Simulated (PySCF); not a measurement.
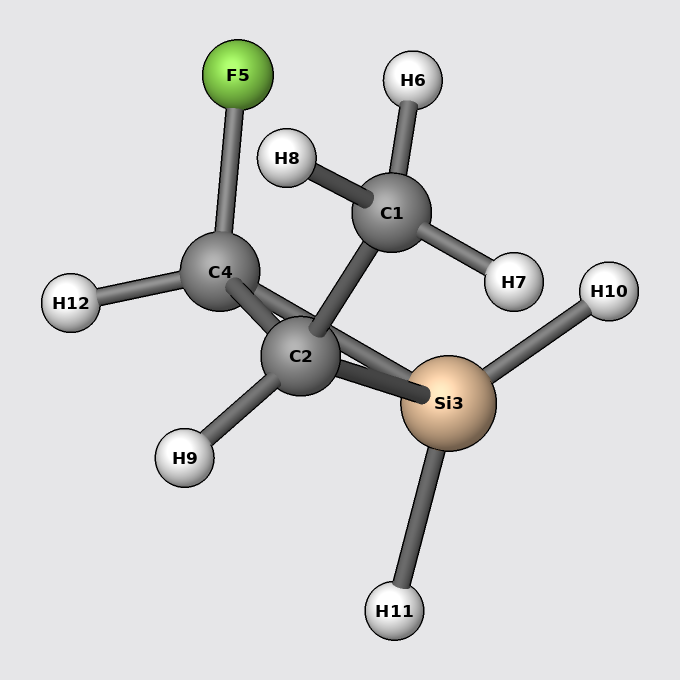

The questions are on isotropic NMR shieldings of the H atoms. Geometry: a frame of a GFN2-xTB molecular-dynamics simulation, not a minimum. Properties computed with GIAO PBE0/pcSseg-1 NMR shielding, non-relativistic, gas phase (PySCF 2.14.0).

Which H atom is the most shielded (lowest chemical shift)?

H6 (30.13 ppm).

Which H atom is the least shielded (highest chemical shift)?

H12 (26.02 ppm).

How wide is the range of H shifts?

4.11 ppm.

List the isotropic NMR shieldings of the H atoms.

```tsv
atom	σ (ppm)
H6	30.13
H7	29.49
H8	28.84
H9	27.59
H10	28.98
H11	26.70
H12	26.02
```

Cost: the PBE0/pcSseg-1 NMR shielding run behind this (12 atoms in its input) took 21 s of wall time on one thread (processor not recorded).
